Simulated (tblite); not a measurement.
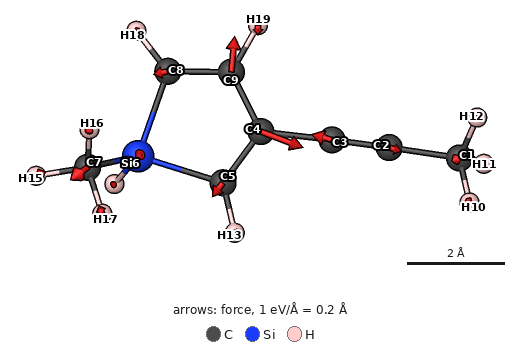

Starting geometry of C$_{8}$H$_{10}$Si with the computed forces as red arrows. Style: ball-and-stick. Shown at a tilt.

Computed with tblite 0.8.0, GFN2-xTB geometry optimisation, gas phase. 

What follows when this structure is relaxed?

It isn't relaxed: the largest force vector, on a C atom, is 4.82 eV/Å. The final displacements have little in common with the starting forces (cosine between the two patterns 0.17). The atom that moves furthest after the best rigid fit is an H atom (0.75 Å). Largest moves by element: H 0.75 Å, C 0.18 Å, Si 0.06 Å. Among the contacts that change: C–C 1.487 → 1.410 Å, C–C 1.390 → 1.467 Å, C–Si 1.822 → 1.899 Å, C–H 1.130 → 1.085 Å. Bond angles that change, for instance: C–C–H 130.7° → 121.5°, Si–C–H 121.2° → 129.1°, C–C–H 117.9° → 125.0°. Among other motions, torsion angles change about C–Si by about 35°. After 103 geometry steps the energy has fallen by 62.5 kJ/mol. Cost: 0.68 s on 1 thread of Arm Neoverse V2, with other jobs on the host.
